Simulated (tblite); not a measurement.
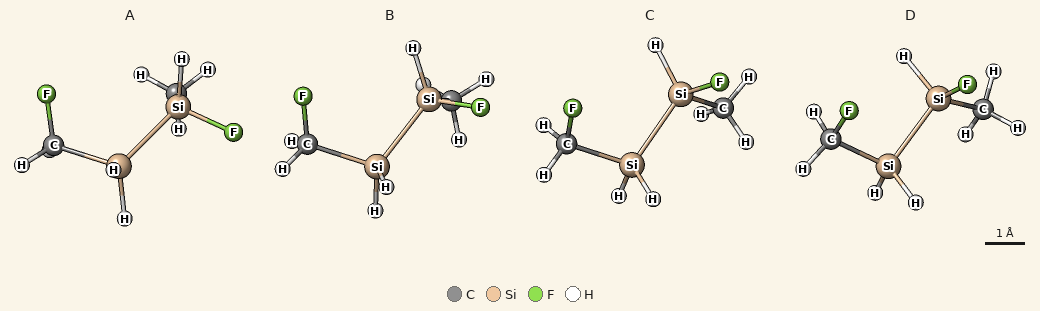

4 geometries from one relaxation of C2H8F2Si2, in shuffled order. A ball-and-stick model, seen from a free direction.

Method: GFN2-xTB geometry optimisation, gas phase in tblite 0.8.0. 

### Put them in the order of the run, from the start to the converged end.

D, C, B, A. They are steps 0, 85, 130, 182, at +13.2 kcal/mol, +1.27 kcal/mol, +0.61 kcal/mol relative to the last. After 182 geometry steps the energy has fallen by 13.2 kcal/mol. The atom that moves furthest after the best rigid fit is an H atom (2.15 Å). Largest moves by element: H 2.15 Å, F 1.89 Å, C 0.82 Å, Si 0.78 Å. Among the contacts that change: F–Si 1.691 → 1.626 Å, Si–Si 2.248 → 2.313 Å, C–Si 1.837 → 1.899 Å, C–Si 1.883 → 1.923 Å. Bond angles that change, for instance: Si–Si–H 106.3° → 117.7°, C–Si–H 112.1° → 103.8°, F–C–H 114.2° → 106.3°. Among other motions, groups turn about Si–Si by about 110°, C–Si by about 25°.

Cost: the GFN2-xTB geometry optimisation behind this (14 atoms in its input) took 1.8 s of wall time on one thread of Arm Neoverse N1, with a peak memory of 0.18 GiB. The host was shared with other jobs, which can slow a run.
